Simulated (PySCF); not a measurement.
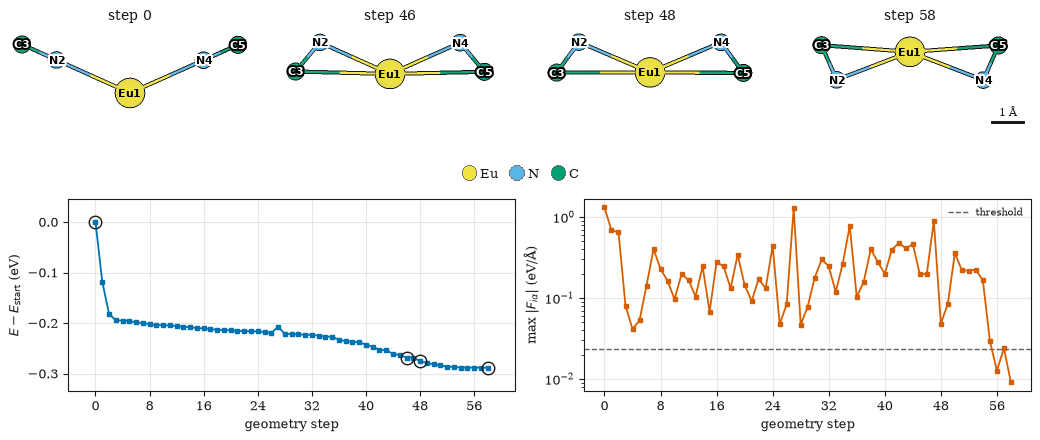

Frames of a relaxation of EuC2N2, marked on the history of the run. Style: ball-and-stick. Shown face on.

Theory: PySCF 2.14.0, RKS PBE0, Eu lcecp-0-SVP with ECP53, N def2-SVP, C def2-SVP; non-relativistic Hamiltonian with scalar-relativistic core potentials; density fitting.

The input:
```
mol = gto.M(atom='''
Eu     0.00000     0.00000    -0.31723
N      2.29620    -0.00000     0.71037
C      3.37330    -0.00000     1.19237
N     -2.29620     0.00000     0.71037
C     -3.37330     0.00000     1.19237''',
    basis={'Eu': 'lcecp-0-SVP', 'N': 'def2-SVP', 'C': 'def2-SVP'},
    ecp={'Eu': 'lcecp-0-SVP'},
    charge=0, spin=0)
mf = dft.RKS(mol, xc='PBE0')
mf.grids.atom_grid = (50, 194)  # f atoms: at least (60, 302), unpruned
mf = mf.density_fit()  # Eu AutoAux, N def2-universal-JKFIT, C def2-universal-JKFIT
mf.conv_tol = 1e-08; mf.max_cycle = 55
mf.kernel(dm0)
# quasi-Newton relaxation in Cartesian coordinates to a largest gradient under 0.00045 Eh/bohr, steps kept in the point group
```

Run as
```bash
OMP_NUM_THREADS=2 python run.py
```

Q: What happens along the run?

A: After 58 geometry steps the energy has fallen by 0.288 eV. Largest force component: 1.3 eV/Å at the start, 0.0091 eV/Å at the end. The largest move after the best rigid fit is that of Eu1, 1.28 Å. By element the largest moves are Eu 1.28 Å, N 0.62 Å, C 0.61 Å. Among the contacts that change: Eu1–C3 3.696 → 2.771 Å, Eu1–N2 2.516 → 2.454 Å. Bond angles that change, for instance: Eu1–N2–C3 180.0° → 92.6°, N2–Eu1–N4 131.8° → 138.2°. From step 0 to 46: C atoms move most (0.94 Å), energy −0.268 eV. From step 46 to 48: C atoms move most (0.05 Å), energy −0.007 eV. From step 48 to 58: C atoms move most (0.18 Å), energy −0.013 eV.

Time and hardware: the PySCF run behind this (5 atoms in its input) took 2.6 min on 2 threads of Arm Neoverse V2. The host was shared with other jobs.
